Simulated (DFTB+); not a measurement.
**Energy and gradient calculation of C₂H₅BrOSi**

The run: energy and gradient calculation of C₂H₅BrOSi, SMILES O=C([SiH3])CBr. Method and program: GFN1-xTB, R-SCC, dispersion built in (DFTB+ 25.1).

The geometry: force field.

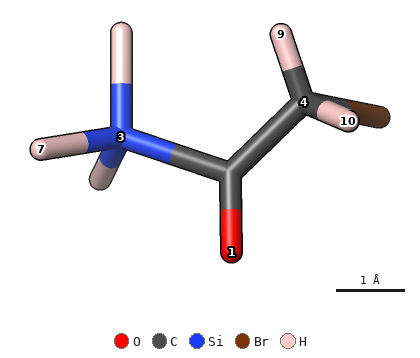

*The structure (stick view, seen at a tilt; atoms are numbered from 1 in the order of the input).*

Bond lengths as drawn: Br–C 1.98 Å, C–C 1.52 Å, C–H 1.05 to 1.07 Å, C–O 1.23 Å, C–Si 1.86 Å and H–Si 1.47 to 1.54 Å.

### The input (dftb_in.hsd)
```
# GFN1-XTB energy and gradient
Geometry = xyzFormat {
  <<< "input.xyz"
}

Hamiltonian = xTB {
  Method = "GFN1-xTB"
  Filling = Fermi {
    Temperature [K] = 1000
  }
}

Analysis = {
  PrintForces = Yes
}

Options = {
  WriteResultsTag = Yes
}

InputVersion = 25.1
```

### File input.xyz
```
10

O     -0.871100    -1.372000    -1.106200
C     -0.334100    -0.428700    -0.531300
Si     0.478200    -0.856500     1.083800
C     -0.167200     0.996000    -1.028300
Br    -1.793300     1.933600    -0.387400
H     -0.462300    -1.195700     2.165700
H      1.506800    -1.976100     0.950700
H      1.335500     0.323800     1.584700
H      0.660000     1.518700    -0.635300
H     -0.269300     1.005700    -2.093400
```

Run on 1 thread of Intel Xeon (Emerald Rapids), 192 GiB of memory available, shared host.

Launch command:
```bash
dftb+ > run.log
```

### Log
```
|  DFTB+ development version (commit: a23bfb2)

Reading input file 'dftb_in.hsd'
Parser version: 14

--------------------------------------------------------------------------------

Processed input in HSD format written to 'dftb_pin.hsd'

Starting initialization...
--------------------------------------------------------------------------------
OpenMP threads:              1
Chosen random seed:          50890280
Current stacksize:           unlimited
Mode:                        Static calculation
Self consistent charges:     Yes
SCC-tolerance:                 0.100000E-04
Max. scc iterations:                    100
Shell resolved Hubbard:      Yes
Spin polarisation:           No
Nr. of up electrons:            15.000000
Nr. of down electrons:          15.000000
Periodic boundaries:         No
Electronic solver:           Relatively robust
Mixer:                       Broyden mixer
Mixing parameter:                  0.200000
Nr. of chrg. vec. in memory:            100
Max. SCC-cycles:                        100
tblite library version:      0.3.0
-> parametrization:          GFN1-xTB
-> repulsion:                Yes
-> dispersion:               Yes
-> halogen bonding:          Yes
-> electrostatics:           Yes
   -> isotropic:             Yes
   -> anisotropic:           No
   -> third-order:           Yes
Electronic temperature:              0.316682E-02 H      0.861734E-01 eV
Initial charges:             Set automatically (system chrg:   0.000E+00)
Included shells:             O:  s, p
                             C:  s, p
                            Si:  s, p, d
                            Br:  s, p, d
                             H:  s, s2
Extra options:
                             Mulliken analysis
                             Force calculation
Force type                   original

--------------------------------------------------------------------------------

***  Geometry step: 0

 iSCC Total electronic   Diff electronic      SCC error
    1   -0.17199786E+02    0.00000000E+00    0.13424625E+01
    2   -0.17371810E+02   -0.17199786E+02    0.81837238E+00
    3   -0.17405597E+02   -0.17202399E+00    0.68499361E+00
    4   -0.17418022E+02   -0.33787624E-01    0.37224055E+00
    5   -0.17433775E+02   -0.12424122E-01    0.84288754E-01
    6   -0.17434614E+02   -0.15753265E-01    0.71614175E-01
    7   -0.17435615E+02   -0.83967354E-03    0.68217128E-02
    8   -0.17435612E+02   -0.10009520E-02    0.59337266E-02
    9   -0.17435621E+02    0.37382895E-05    0.81841393E-03
   10   -0.17435620E+02   -0.88427245E-05    0.20993094E-02
   11   -0.17435620E+02    0.62993810E-06    0.10577709E-02
   12   -0.17435621E+02   -0.55892898E-06    0.36718930E-03
   13   -0.17435621E+02   -0.15941022E-06    0.13034591E-03
   14   -0.17435621E+02   -0.18249686E-07    0.26689864E-04
   15   -0.17435621E+02   -0.23183624E-08    0.30811958E-06

Total Energy:                      -17.3112250373 H         -471.0624 eV
Extrapolated to 0K:                -17.3112251873 H         -471.0624 eV
Total Mermin free energy:          -17.3112253373 H         -471.0624 eV
Force related energy:              -17.3112253373 H         -471.0624 eV

--------------------------------------------------------------------------------
--------------------------------------------------------------------------------
SCC                                    +       0.01 ( 64.5%)       0.02 ( 72.7%)
--------------------------------------------------------------------------------
Missing                                +       0.01 ( 35.5%)       0.01 ( 27.3%)
Total                                  =       0.02 (100.0%)       0.02 (100.0%)
--------------------------------------------------------------------------------
```

### File detailed.out
```
Fermi distribution function

Calculation with static geometry

********************************************************************************
 iSCC Total electronic   Diff electronic      SCC error
   15   -0.17435621E+02   -0.23183624E-08    0.30811958E-06
********************************************************************************

 Total charge:     0.00000000

 Atomic gross charges (e)
 Atom           Charge
    1      -0.44972806
    2       0.32172943
    3       0.27006634
    4      -0.01214816
    5      -0.04586371
    6      -0.04941232
    7      -0.05796124
    8      -0.09084370
    9       0.04999376
   10       0.06416767

Nr. of electrons (up):     30.00000000
Atom populations (up)
 Atom       Population
    1       6.44972806
    2       3.67827057
    3       3.72993366
    4       4.01214816
    5       7.04586371
    6       1.04941232
    7       1.05796124
    8       1.09084370
    9       0.95000624
   10       0.93583233

l-shell populations (up)
 Atom Sh.   l       Population
    1   1   0       1.73843210
    1   2   1       4.71129597
    2   1   0       1.09296584
    2   2   1       2.58530473
    3   1   0       1.33474843
    3   2   1       1.87535138
    3   3   2       0.51983386
    4   1   0       1.07393137
    4   2   1       2.93821679
    5   1   0       1.96003859
    5   2   1       5.09394727
    5   3   2      -0.00812215
    6   1   0       1.05198502
    6   2   0      -0.00257270
    7   1   0       1.06102809
    7   2   0      -0.00306684
    8   1   0       1.09407045
    8   2   0      -0.00322675
    9   1   0       0.92992944
    9   2   0       0.02007680
   10   1   0       0.91824993
   10   2   0       0.01758240

Orbital populations (up)
 Atom Sh.   l   m       Population  Label
    1   1   0   0       1.73843210  s
    1   2   1  -1       1.57607614  p_y
    1   2   1   0       1.70095349  p_z
    1   2   1   1       1.43426634  p_x
    2   1   0   0       1.09296584  s
    2   2   1  -1       0.86575196  p_y
    2   2   1   0       0.99394442  p_z
    2   2   1   1       0.72560835  p_x
    3   1   0   0       1.33474843  s
    3   2   1  -1       0.63254416  p_y
    3   2   1   0       0.61037008  p_z
    3   2   1   1       0.63243714  p_x
    3   3   2  -2       0.09978488  d_xy
    3   3   2  -1       0.12504576  d_yz
    3   3   2   0       0.08054226  d_z2
    3   3   2   1       0.02874799  d_xz
    3   3   2   2       0.18571296  d_x2-y2
    4   1   0   0       1.07393137  s
    4   2   1  -1       0.97757121  p_y
    4   2   1   0       1.04259998  p_z
    4   2   1   1       0.91804560  p_x
    5   1   0   0       1.96003859  s
    5   2   1  -1       1.76399339  p_y
    5   2   1   0       1.90339938  p_z
    5   2   1   1       1.42655451  p_x
    5   3   2  -2       0.00115848  d_xy
    5   3   2  -1      -0.00253321  d_yz
    5   3   2   0      -0.00117416  d_z2
    5   3   2   1      -0.00211380  d_xz
    5   3   2   2      -0.00345947  d_x2-y2
    6   1   0   0       1.05198502  s
    6   2   0   0      -0.00257270  s2
    7   1   0   0       1.06102809  s
    7   2   0   0      -0.00306684  s2
    8   1   0   0       1.09407045  s
    8   2   0   0      -0.00322675  s2
    9   1   0   0       0.92992944  s
    9   2   0   0       0.02007680  s2
   10   1   0   0       0.91824993  s
   10   2   0   0       0.01758240  s2

Fermi level:                        -0.3798288545 H          -10.3357 eV
Band energy:                       -17.2626005124 H         -469.7393 eV
TS:                                  0.0000002999 H            0.0000 eV
Band free energy (E-TS):           -17.2626008124 H         -469.7393 eV
Extrapolated E(0K):                -17.2626006624 H         -469.7393 eV
Input / Output electrons (q):     30.0000000000     30.0000000000

Energy H0:                         -17.4834706059 H         -475.7494 eV
Energy SCC:                          0.0478499466 H            1.3021 eV
Total Electronic energy:           -17.4356206593 H         -474.4474 eV
Repulsive energy:                    0.1283439017 H            3.4924 eV
Halogen correction energy:          -0.0000000077 H           -0.0000 eV
Total energy:                      -17.3112250373 H         -471.0624 eV
Extrapolated to 0:                 -17.3112251873 H         -471.0624 eV
Total Mermin free energy:          -17.3112253373 H         -471.0624 eV
Force related energy:              -17.3112253373 H         -471.0624 eV

Non-constrained calculation

SCC converged

Total Forces
    1      0.002892481419      0.018848938320     -0.002261618579
    2      0.005659882653     -0.000044187348      0.003314572066
    3      0.031354865328     -0.006939417958      0.033723988315
    4     -0.043072663933     -0.016487518716     -0.015221567961
    5      0.005699252053     -0.004662442075      0.002620358109
    6      0.003739484659      0.000029483700     -0.006928673474
    7     -0.017315427201      0.012635857066     -0.000861075425
    8     -0.013175272699     -0.014315766946     -0.006315999322
    9      0.017626872868      0.005799537378      0.005534309682
   10      0.006590524853      0.005135516580     -0.013604293411

Maximal derivative component:        0.430727E-01 au

Dipole moment:    0.65878626    0.81766753   -0.02233774 au
Dipole moment:    1.67446777    2.07830373   -0.05677688 Debye
```

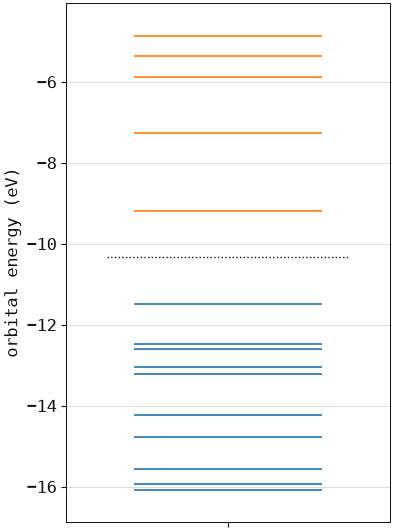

*Orbital energies near the frontier; the dotted line parts filled from empty levels, and levels within 0.02 eV of each other stand side by side.*

Highest filled −11.48 eV, lowest empty −9.19 eV, 2.29 eV apart.

### Summary

| quantity | value |
| --- | --- |
| outcome | converged |
| Mermin free energy | −17.311225 hartree |
| basis functions | 40 |
| largest force | 2.497 eV/Å |
| HOMO | −11.48 eV |
| LUMO | −9.19 eV |
| dipole moment | 2.67 D |
| peak memory | 0.071 GiB |

### Remarks

Settings chosen away from the usual ones: electronic_temperature.

The DFTB+ run behind this (10 atoms in its input) needed 0.06 s (wall time) on one thread of Intel Xeon Platinum 8559C (Emerald Rapids). The machine was shared with other jobs, which can slow a run.
